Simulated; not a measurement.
# Where the states of glassy 61P₂O₅-39K₂O (mol %) lie

Glassy 61P₂O₅-39K₂O (mol %). The cell has 152 atoms. It was melted and quenched with a classical force field, then relaxed with the functional used here. Calculated with the PBEsol functional (a plane-wave cutoff of 420 eV and the Γ point alone). The curves show what each element contributes.

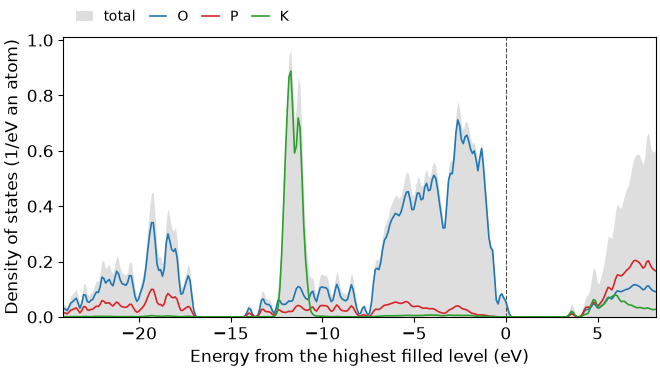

Filled and empty levels are 3.6 eV apart. Only the Γ point was run; other k-points may narrow this a little. The uppermost 1.5 eV of filled states are almost all O p. Above the gap the curves fall short of the total, since atomic orbitals describe the empty states only in part. The lone peak at 3.6 eV is a single level: the Γ point catches only the bottom of that band, and more k-points would fill the empty stretch above it. PBEsol as a rule gives too small a gap. This cell is one sample of the disorder; single levels at the edges of the gap, and with them its width, differ from sample to sample.

Run time: 72 s on 4 threads of Arm Neoverse V2, shared host (SCF and DOS, PBEsol, K11P17O48, 152 atoms, k-mesh 1×1×1, cutoff 420 eV).
